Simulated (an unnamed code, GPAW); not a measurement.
# A 9-layer slab of Fe(100): work function by functional and basis, part 2 of 4

Aim: the work function of both faces of a 9-layer slab of Fe(100), and its spread over functionals and bases.

GPAW 26.7.0 and the unnamed code; unnamed-code plane waves; slab in vacuum with a dipole correction, relaxation (the session's first sound run).

So far: Set-up; Relaxation.

### 2. Relaxation (continued)

The valence density, planar mean (density) oscillates, so the rows of the table below give means over windows of 1.42 Å about each position, cut where the curve ends. Its maxima inside the range that stand out by 2 % of the span (Å: e/Å³): 6.9: 2.31, 8.5: 2.34, 9.9: 2.37, 11.3: 2.39, 12.7: 2.37, 14.2: 2.34, 15.4: 2.36, 17.0: 2.33, 18.3: 2.38. Its minima: 7.8: 0.535, 9.2: 0.518, 10.6: 0.510, 12.0: 0.565, 13.4: 0.571, 14.7: 0.576, 16.1: 0.528, 17.6: 0.619.

Table of valence density, planar mean by z; means over each step:

| z (Å) | density (e/Å³) | rho spin (e/Å³) |
| --- | --- | --- |
| 2.13 | 1.5e-5 | 3.4e-6 |
| 3.55 | 4.3e-4 | 1.2e-4 |
| 4.97 | 0.0122 | 0.00398 |
| 6.39 | 0.833 | 0.172 |
| 7.81 | 1.34 | 0.213 |
| 9.23 | 1.34 | 0.200 |
| 10.65 | 1.35 | 0.190 |
| 12.07 | 1.42 | 0.196 |
| 13.49 | 1.41 | 0.192 |
| 14.91 | 1.41 | 0.200 |
| 16.33 | 1.35 | 0.195 |
| 17.75 | 1.46 | 0.241 |
| 19.17 | 0.388 | 0.0859 |
| 20.59 | 0.00605 | 0.00204 |
| 22.01 | 2.1e-4 | 6.6e-5 |
| 23.43 | 7.2e-6 | 1.9e-6 |

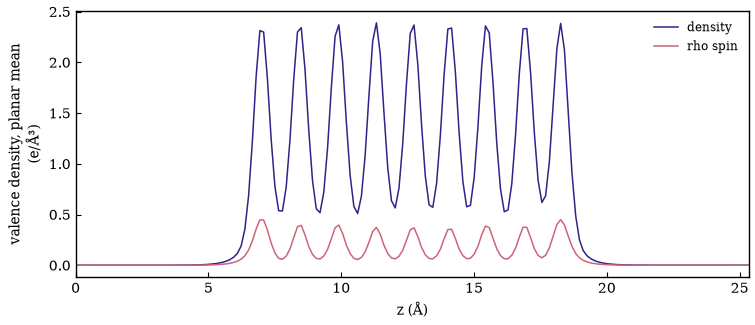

Valence density, planar mean against z.

Site moment by atom:

| atom | site moment (μB) |
| --- | --- |
| Fe1 | 2.98 |
| Fe2 | 2.41 |
| Fe3 | 2.43 |
| Fe4 | 2.25 |
| Fe5 | 2.25 |
| Fe6 | 2.21 |
| Fe7 | 2.39 |
| Fe8 | 2.32 |
| Fe9 | 2.92 |

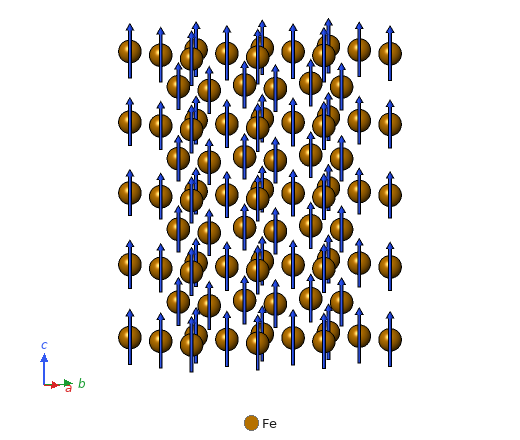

Site moment as arrows, the longest 2.98 μB. Up and down stand for the sign. Arrows give size and sign along the axis of quantisation, drawn up and down the page. 2×3×1 cells are drawn. Some periodic images of atoms are drawn too.

The relaxation lowered the energy of the cell by 0.0391 eV.

### 3. Plane waves, PBE

The work function is the vacuum plateau of the electrostatic potential less the Fermi level; a dipole layer lets the two faces have plateaus of their own.

This step: GPAW, PAW setups; slab in vacuum (GPAW 26.7.0).

File run.py:

```python
import json
import numpy as np
from ase import Atoms
from gpaw import GPAW, PW

slab = Atoms(
    ['Fe', 'Fe', 'Fe', 'Fe', 'Fe', 'Fe', 'Fe', 'Fe', 'Fe'],
    positions=[
        [0.00000, 0.00000, 7.00000],
        [1.43500, 1.43500, 8.43500],
        [0.00000, 0.00000, 9.87000],
        [1.43500, 1.43500, 11.30500],
        [-0.00000, 0.00000, 12.69250],
        [1.43500, 1.43500, 14.08742],
        [0.00000, 0.00000, 15.48128],
        [1.43500, 1.43500, 16.91571],
        [0.00000, 0.00000, 18.26326]],
    cell=[[2.87, 0.0, 0.0], [0.0, 2.87, 0.0], [0.0, 0.0, 25.48]],
    pbc=[True, True, False],
    magmoms=[2.5, 2.5, 2.5, 2.5, 2.5, 2.5, 2.5, 2.5, 2.5])

slab.calc = GPAW(mode=PW(400), xc='PBE', kpts={'size': (11, 11, 1), 'gamma': True},
                 occupations={'name': 'fermi-dirac', 'width': 0.1}, nbands='160%',
                 convergence={'density': 1e-05}, maxiter=200,
                 poissonsolver={'dipolelayer': 'xy'},
                 symmetry={'tolerance': 1e-3}, txt='slab.txt')
result = {}
energy = slab.get_potential_energy()
fermi = slab.calc.get_fermi_level()
v = slab.calc.get_electrostatic_potential().mean((0, 1)) - fermi
n = slab.calc.get_pseudo_density().mean((0, 1))
L = slab.cell[2, 2]
z = np.arange(len(v)) * L / len(v)
low, high = slab.positions[:, 2].min(), slab.positions[:, 2].max()
below, above = np.interp([low - 4.8, high + 4.8], z, v)
slopes = [np.interp(x, z, np.gradient(v, z)) for x in (low - 4.8, high + 4.8)]
eps = np.array([[slab.calc.get_eigenvalues(k, s) for k in range(len(slab.calc.get_ibz_k_points()))]
                for s in range(slab.calc.get_number_of_spins())]) - fermi
top, bottom = eps[eps < 0].max(), eps[eps > 0].min()
dipole = slab.get_dipole_moment()[2]
print(f'energy {energy:.4f} eV, Fermi level {fermi:.4f} eV, dipole {dipole:.5f} e A')
print(f'potential 4.8 A off the faces, from the Fermi level: lower {below:.4f} eV, upper {above:.4f} eV')
print(f'slope of the potential there: lower {slopes[0]:.5f}, upper {slopes[1]:.5f} eV/A')
print(f'nearest levels on the mesh: {top:.4f} and {bottom:.4f} eV')
print('magnetic moment', round(slab.get_magnetic_moment(), 3))
result.update(energy=energy, fermi=fermi, dipole=dipole, below=below, above=above, slopes=slopes, edges=[top, bottom],
              z=z.tolist(), v=v.tolist(), n=n.tolist(), positions=slab.positions.tolist(),
              forces=slab.get_forces(apply_constraint=False).tolist(), moments=slab.get_magnetic_moments().tolist())
json.dump(result, open('result.json', 'w'))
```

Command:

```console
> OMP_NUM_THREADS=1 OPENBLAS_NUM_THREADS=1 python run.py
```

Numbers of over 12 decimals in the logs are rounded to 6 here.

Output:

```text
energy -77.5817 eV, Fermi level 3.1088 eV, dipole -0.00198 e A
potential 4.8 A off the faces, from the Fermi level: lower 3.8720 eV, upper 3.8896 eV
slope of the potential there: lower -0.00093, upper 0.00077 eV/A
nearest levels on the mesh: -0.0012 and 0.0080 eV
magnetic moment 22.104
```

Numbers from this step:

- dipole along the normal: -0.001982 e·Å
- levels nearest the Fermi level on the mesh: -0.001151, 0.007970 eV from the Fermi level
- upper work function: 3.890 eV
- lower work function: 3.872 eV
- sum of the site moments: 21.99 μB

The electrostatic potential energy of an electron (without an applied field's), less the Fermi level, planar mean oscillates, so the rows of the table below give means over windows of 1.38 Å about each position, cut where the curve ends. Its maxima inside the range that stand out by 2 % of the span (Å: eV): 7.8: -5.44, 9.1: -5.32, 10.6: -5.26, 12.0: -5.88, 13.4: -5.78, 14.8: -5.85, 16.2: -5.40, 17.6: -6.71. Its minima: 7.0: -14.6, 8.4: -14.4, 9.9: -14.5, 11.4: -14.3, 12.7: -14.4, 14.1: -14.5, 15.5: -14.5, 16.9: -14.6, 18.3: -14.7.

Electrostatic potential energy of an electron (without an applied field's), less the Fermi level, planar mean against z; means over each step:

| z (Å) | electrostatic potential energy of an electron (without an applied field's), less the Fermi level, planar mean (eV) |
| --- | --- |
| 0.69 | 3.87 |
| 2.07 | 3.87 |
| 3.45 | 3.86 |
| 4.83 | 3.59 |
| 6.21 | -2.81 |
| 7.59 | -9.63 |
| 8.97 | -9.55 |
| 10.35 | -9.52 |
| 11.73 | -9.98 |
| 13.11 | -9.96 |
| 14.49 | -9.97 |
| 15.87 | -9.69 |
| 17.25 | -10.5 |
| 18.63 | -7.60 |
| 20.01 | 3.14 |
| 21.39 | 3.86 |
| 22.77 | 3.89 |
| 24.15 | 3.89 |

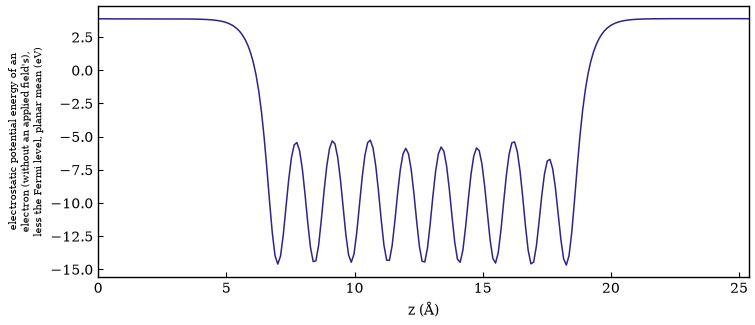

Electrostatic potential energy of an electron (without an applied field's), less the Fermi level, planar mean, plotted against z.

The pseudo valence density, planar mean oscillates, so the rows of the table below give means over windows of 1.49 Å about each position, cut where the curve ends. Its maxima inside the range that stand out by 2 % of the span (Å: e/Å³): 7.0: 1.03, 8.5: 1.03, 9.8: 0.990, 11.3: 1.04, 12.7: 1.04, 14.0: 1.03, 15.5: 1.05, 17.0: 1.03, 18.3: 1.04. Its minima: 7.6: 0.433, 9.1: 0.428, 10.6: 0.428, 12.1: 0.466, 13.4: 0.450, 14.9: 0.456, 16.1: 0.432, 17.6: 0.477.

Table of pseudo valence density, planar mean by z; means over each step:

| z (Å) | pseudo valence density, planar mean (e/Å³) |
| --- | --- |
| 2.23 | 2.1e-5 |
| 3.72 | 7.0e-4 |
| 5.21 | 0.0231 |
| 6.70 | 0.543 |
| 8.19 | 0.672 |
| 9.68 | 0.670 |
| 11.17 | 0.675 |
| 12.66 | 0.683 |
| 14.15 | 0.683 |
| 15.64 | 0.674 |
| 17.13 | 0.698 |
| 18.62 | 0.525 |
| 20.11 | 0.0198 |
| 21.60 | 5.9e-4 |
| 23.09 | 1.8e-5 |

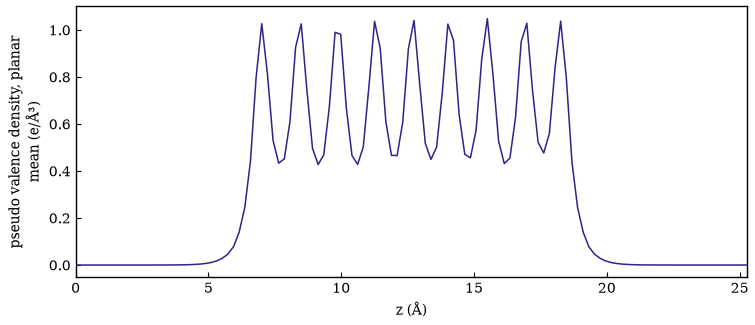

Pseudo valence density, planar mean against z.

Site moment by atom:

| atom | site moment (μB) |
| --- | --- |
| Fe1 | 2.94 |
| Fe2 | 2.39 |
| Fe3 | 2.41 |
| Fe4 | 2.24 |
| Fe5 | 2.23 |
| Fe6 | 2.20 |
| Fe7 | 2.38 |
| Fe8 | 2.30 |
| Fe9 | 2.90 |

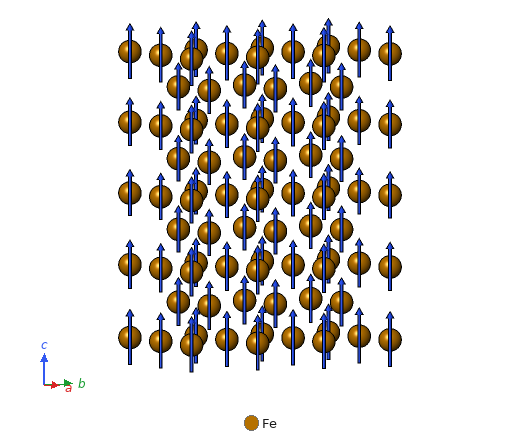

Site moment as arrows, the longest 2.94 μB. Up and down stand for the sign. Arrows give size and sign along the axis of quantisation, drawn up and down the page. 2×3×1 cells are drawn. Some periodic images of atoms are drawn too.

Force by atom:

| atom | x (eV/Å) | y (eV/Å) | z (eV/Å) | size |
| --- | --- | --- | --- | --- |
| Fe1 | 0.000 | 0.000 | 0.337 | 0.337 |
| Fe2 | 0.000 | 0.000 | -0.326 | 0.326 |
| Fe3 | 0.000 | 0.000 | 0.110 | 0.110 |
| Fe4 | 0.000 | 0.000 | -0.255 | 0.255 |
| Fe5 | 0.000 | 0.000 | -0.015 | 0.015 |
| Fe6 | 0.000 | 0.000 | 0.023 | 0.023 |
| Fe7 | 0.000 | 0.000 | -0.004 | 0.004 |
| Fe8 | 0.000 | 0.000 | 0.003 | 0.003 |
| Fe9 | 0.000 | 0.000 | 0.127 | 0.127 |

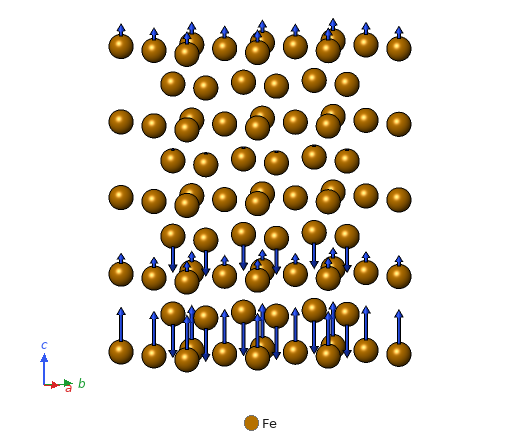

Force as arrows, the longest 0.337 eV/Å. 2×3×1 cells are drawn. Some periodic images of atoms are drawn too.

The potential is flat to 9.3e-4 eV/Å where it is read, so the vacuum is wide enough. The geometry is the other program's minimum; here the largest force on a free atom is 0.13 eV/Å.

### 4. Self-consistent run: xc = "revPBE"

The same geometry under revPBE, to see how far the functional moves the levels against the vacuum.

run.py: that of step 3 with these lines changed.

```diff
@@ -21,3 +21,3 @@
 
-slab.calc = GPAW(mode=PW(400), xc='PBE', kpts={'size': (11, 11, 1), 'gamma': True},
+slab.calc = GPAW(mode=PW(400), xc='revPBE', kpts={'size': (11, 11, 1), 'gamma': True},
                  occupations={'name': 'fermi-dirac', 'width': 0.1}, nbands='160%',
```

Output:

```text
energy -74.3717 eV, Fermi level 3.2339 eV, dipole -0.00185 e A
potential 4.8 A off the faces, from the Fermi level: lower 3.7115 eV, upper 3.7265 eV
slope of the potential there: lower -0.00104, upper 0.00087 eV/A
nearest levels on the mesh: -0.0026 and 0.0077 eV
magnetic moment 22.342
```

This step gave:

```yaml
dipole_along_the_normal: -0.001854 e·Å
levels_nearest_the_fermi_level_on_the_mesh: -0.002568, 0.007695 eV from the Fermi level
upper_work_function: 3.726 eV
lower_work_function: 3.712 eV
sum_of_the_site_moments: 22.28 μB
```

The electrostatic potential energy of an electron (without an applied field's), less the Fermi level, planar mean oscillates, so the rows of the table below give means over windows of 1.38 Å about each position, cut where the curve ends. Its maxima inside the range that stand out by 2 % of the span (Å: eV): 7.8: -5.56, 9.1: -5.42, 10.6: -5.36, 12.0: -5.97, 13.4: -5.87, 14.8: -5.94, 16.2: -5.50, 17.6: -6.83. Its minima: 7.0: -14.7, 8.4: -14.5, 9.9: -14.5, 11.4: -14.4, 12.7: -14.5, 14.1: -14.5, 15.5: -14.6, 16.9: -14.7, 18.3: -14.8.

Table of electrostatic potential energy of an electron (without an applied field's), less the Fermi level, planar mean by z; means over each step:

| z (Å) | electrostatic potential energy of an electron (without an applied field's), less the Fermi level, planar mean (eV) |
| --- | --- |
| 0.69 | 3.71 |
| 2.07 | 3.71 |
| 3.45 | 3.70 |
| 4.83 | 3.43 |
| 6.21 | -2.94 |
| 7.59 | -9.73 |
| 8.97 | -9.64 |
| 10.35 | -9.61 |
| 11.73 | -10.1 |
| 13.11 | -10.0 |
| 14.49 | -10.0 |
| 15.87 | -9.78 |
| 17.25 | -10.6 |
| 18.63 | -7.72 |
| 20.01 | 2.99 |
| 21.39 | 3.70 |
| 22.77 | 3.73 |
| 24.15 | 3.73 |

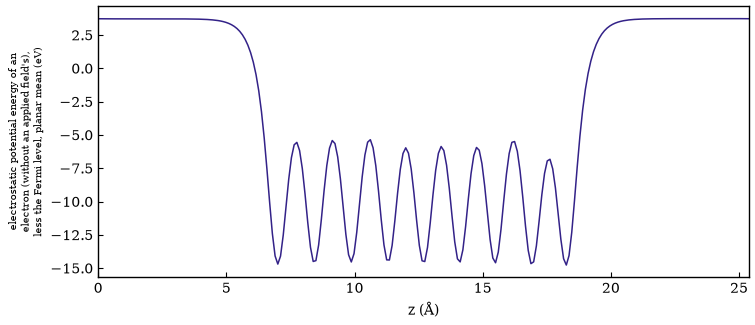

Electrostatic potential energy of an electron (without an applied field's), less the Fermi level, planar mean against z.

The pseudo valence density, planar mean oscillates, so the rows of the table below give means over windows of 1.49 Å about each position, cut where the curve ends. Its maxima inside the range that stand out by 2 % of the span (Å: e/Å³): 7.0: 1.03, 8.5: 1.03, 9.8: 0.991, 11.3: 1.04, 12.7: 1.04, 14.0: 1.03, 15.5: 1.05, 17.0: 1.03, 18.3: 1.04. Its minima: 7.6: 0.432, 9.1: 0.426, 10.6: 0.427, 12.1: 0.465, 13.4: 0.449, 14.9: 0.455, 16.1: 0.431, 17.6: 0.475.

The pseudo valence density, planar mean by z; means over each step:

| z (Å) | pseudo valence density, planar mean (e/Å³) |
| --- | --- |
| 2.23 | 2.3e-5 |
| 3.72 | 6.8e-4 |
| 5.21 | 0.0230 |
| 6.70 | 0.543 |
| 8.19 | 0.671 |
| 9.68 | 0.670 |
| 11.17 | 0.675 |
| 12.66 | 0.683 |
| 14.15 | 0.683 |
| 15.64 | 0.674 |
| 17.13 | 0.698 |
| 18.62 | 0.525 |
| 20.11 | 0.0197 |
| 21.60 | 5.8e-4 |
| 23.09 | 1.9e-5 |

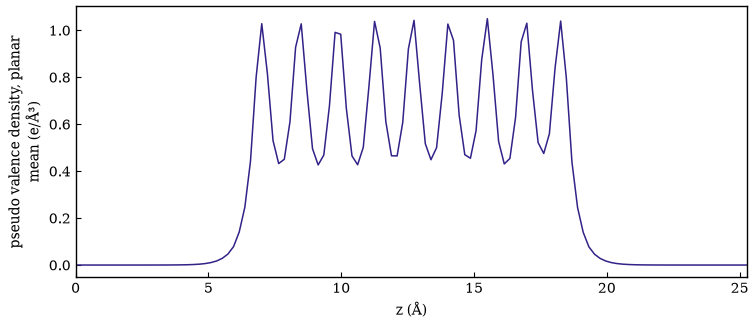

Pseudo valence density, planar mean, plotted against z.

Site moment by atom:

| atom | site moment (μB) |
| --- | --- |
| Fe1 | 2.96 |
| Fe2 | 2.42 |
| Fe3 | 2.45 |
| Fe4 | 2.28 |
| Fe5 | 2.26 |
| Fe6 | 2.23 |
| Fe7 | 2.41 |
| Fe8 | 2.34 |
| Fe9 | 2.92 |

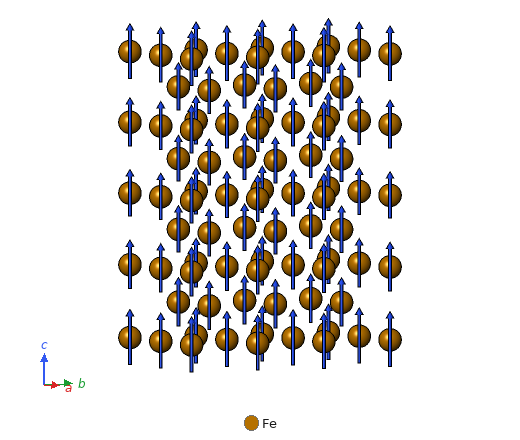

Site moment as arrows, the longest 2.96 μB. Up and down stand for the sign. Arrows give size and sign along the axis of quantisation, drawn up and down the page. 2×3×1 cells are drawn. Some periodic images of atoms are drawn too.

Force by atom:

| atom | x (eV/Å) | y (eV/Å) | z (eV/Å) | size |
| --- | --- | --- | --- | --- |
| Fe1 | 0.000 | 0.000 | 0.118 | 0.118 |
| Fe2 | 0.000 | 0.000 | -0.351 | 0.351 |
| Fe3 | 0.000 | 0.000 | 0.104 | 0.104 |
| Fe4 | 0.000 | 0.000 | -0.260 | 0.260 |
| Fe5 | 0.000 | 0.000 | -0.009 | 0.009 |
| Fe6 | 0.000 | 0.000 | 0.016 | 0.016 |
| Fe7 | 0.000 | 0.000 | 0.007 | 0.007 |
| Fe8 | 0.000 | 0.000 | 0.018 | 0.018 |
| Fe9 | 0.000 | 0.000 | 0.357 | 0.357 |

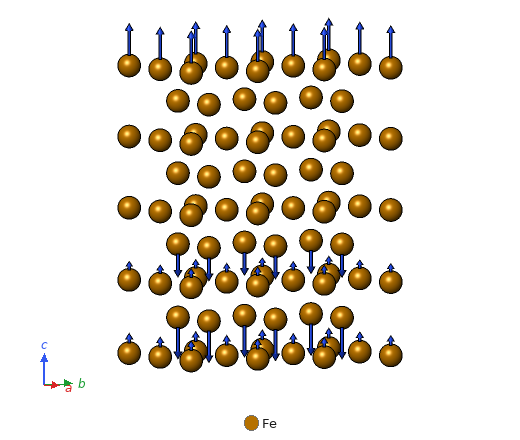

Force as arrows, the longest 0.357 eV/Å. 2×3×1 cells are drawn. Some periodic images of atoms are drawn too.

The upper face's work function is 3.726 eV, against 3.890 eV in the first plane-wave PBE run at this geometry.

### 5. OptPBE vdW: xc = "optPBE-vdW"

The same geometry under optPBE-vdW, to see how far the functional moves the levels against the vacuum (the van der Waals functionals take revPBE setups).

run.py: that of step 4 with these lines changed.

```diff
@@ -21,3 +21,3 @@
 
-slab.calc = GPAW(mode=PW(400), xc='revPBE', kpts={'size': (11, 11, 1), 'gamma': True},
+slab.calc = GPAW(mode=PW(400), xc='optPBE-vdW', kpts={'size': (11, 11, 1), 'gamma': True},
                  occupations={'name': 'fermi-dirac', 'width': 0.1}, nbands='160%',
```

Output:

```text
energy -160.2621 eV, Fermi level 2.9699 eV, dipole -0.00204 e A
potential 4.8 A off the faces, from the Fermi level: lower 4.1401 eV, upper 4.1590 eV
slope of the potential there: lower -0.00160, upper 0.00140 eV/A
nearest levels on the mesh: -0.0003 and 0.0038 eV
magnetic moment 21.816
```

This step gave:

```
dipole along the normal                    : -0.002037 e·Å
levels nearest the Fermi level on the mesh : -3.48e-4, 0.003800 eV from the Fermi level
upper work function                        : 4.159 eV
lower work function                        : 4.140 eV
sum of the site moments                    : 21.65 μB
```

The electrostatic potential energy of an electron (without an applied field's), less the Fermi level, planar mean oscillates, so the rows of the table below give means over windows of 1.38 Å about each position, cut where the curve ends. Its maxima inside the range that stand out by 2 % of the span (Å: eV): 7.8: -5.41, 9.1: -5.32, 10.6: -5.27, 12.0: -5.89, 13.4: -5.80, 14.8: -5.85, 16.2: -5.41, 17.6: -6.67. Its minima: 7.0: -14.5, 8.4: -14.3, 9.9: -14.4, 11.4: -14.3, 12.7: -14.4, 14.1: -14.4, 15.5: -14.5, 16.9: -14.5, 18.3: -14.6.

The electrostatic potential energy of an electron (without an applied field's), less the Fermi level, planar mean by z; means over each step:

| z (Å) | electrostatic potential energy of an electron (without an applied field's), less the Fermi level, planar mean (eV) |
| --- | --- |
| 0.69 | 4.14 |
| 2.07 | 4.14 |
| 3.45 | 4.12 |
| 4.83 | 3.81 |
| 6.21 | -2.69 |
| 7.59 | -9.56 |
| 8.97 | -9.52 |
| 10.35 | -9.51 |
| 11.73 | -9.96 |
| 13.11 | -9.94 |
| 14.49 | -9.95 |
| 15.87 | -9.68 |
| 17.25 | -10.4 |
| 18.63 | -7.50 |
| 20.01 | 3.33 |
| 21.39 | 4.12 |
| 22.77 | 4.16 |
| 24.15 | 4.16 |

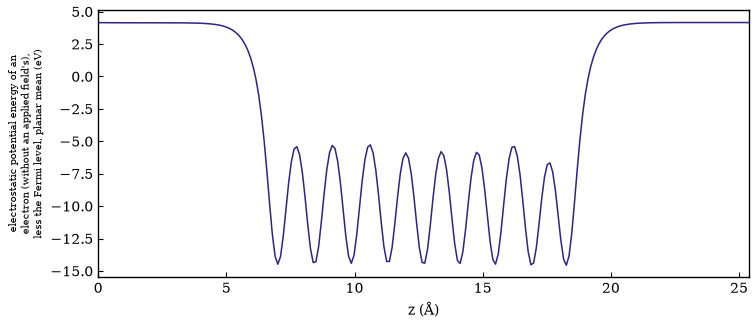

Electrostatic potential energy of an electron (without an applied field's), less the Fermi level, planar mean against z.

The upper face's work function is 4.159 eV, against 3.890 eV in the first plane-wave PBE run at this geometry.

### 6. Self-consistent run: xc = "LDA"

The same geometry under LDA, to see how far the functional moves the levels against the vacuum.

run.py: that of step 5 with these lines changed.

```diff
@@ -21,3 +21,3 @@
 
-slab.calc = GPAW(mode=PW(400), xc='optPBE-vdW', kpts={'size': (11, 11, 1), 'gamma': True},
+slab.calc = GPAW(mode=PW(400), xc='LDA', kpts={'size': (11, 11, 1), 'gamma': True},
                  occupations={'name': 'fermi-dirac', 'width': 0.1}, nbands='160%',
```

Output:

```text
energy -85.9557 eV, Fermi level 2.7054 eV, dipole -0.00241 e A
potential 4.8 A off the faces, from the Fermi level: lower 4.2696 eV, upper 4.2961 eV
slope of the potential there: lower -0.00074, upper 0.00057 eV/A
nearest levels on the mesh: -0.0029 and 0.0028 eV
magnetic moment 21.548
```

Numbers from this step:

* dipole along the normal: -0.002409 e·Å
* levels nearest the Fermi level on the mesh: -0.002880, 0.002831 eV from the Fermi level
* upper work function: 4.296 eV
* lower work function: 4.270 eV
* sum of the site moments: 21.09 μB

The upper face's work function is 4.296 eV, against 3.890 eV in the first plane-wave PBE run at this geometry.

(Continued in part 3 of 4.)

[Logs are printed without paths, hosts, clocks, repeated set-up lines and the standing remarks that a program may print on its own settings, such as how far it seeks lower states.]

[Hosts, paths, dates, database ids (printed as entryN), source tags and the programs' standing remarks are cut or masked in the printed files.]
